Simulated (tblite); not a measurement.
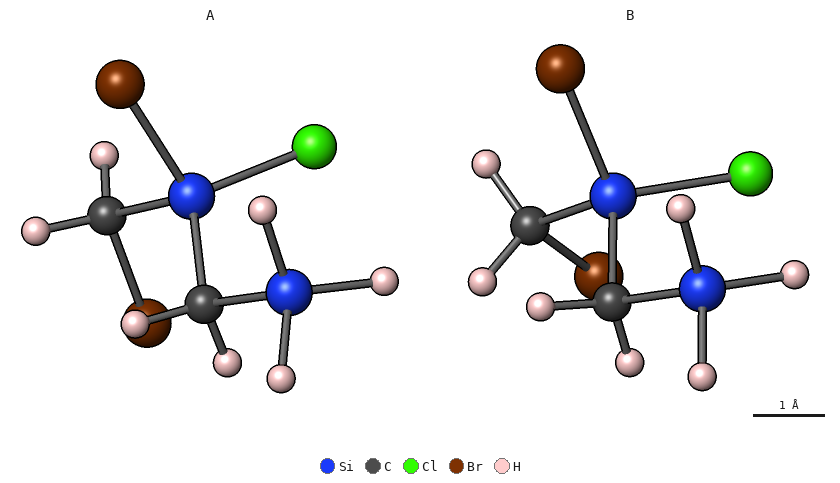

Two geometries of C2H7Br2ClSi2, drawn at one scale. One is the start of a relaxation, the other its converged end. The picture is a ball-and-stick view, seen from a free direction.

Method: tblite, GFN2-xTB geometry optimisation, gas phase. 

Which geometry has the lower energy?

Structure A is the relaxed one. After 85 geometry steps the energy has fallen by 8.69 kcal/mol. A Br atom moves most after the best rigid fit: 0.88 Å. Largest moves by element: Br 0.88 Å, H 0.82 Å, Cl 0.45 Å, C 0.18 Å, Si 0.14 Å. Some distances before and after: Br–Cl 3.402 → 3.911 Å, Cl–Si 2.103 → 2.015 Å, C–Si 1.868 → 1.916 Å, C–H 1.123 → 1.091 Å. Bond angles that change, for instance: H–C–H 113.6° → 106.2°, C–Si–C 105.1° → 112.3°, Br–Si–C 110.1° → 103.1°. Among other motions, groups turn about C–Si by about 45°. The run took 1.7 s on 1 thread of Arm Neoverse N1, with other jobs on the host.
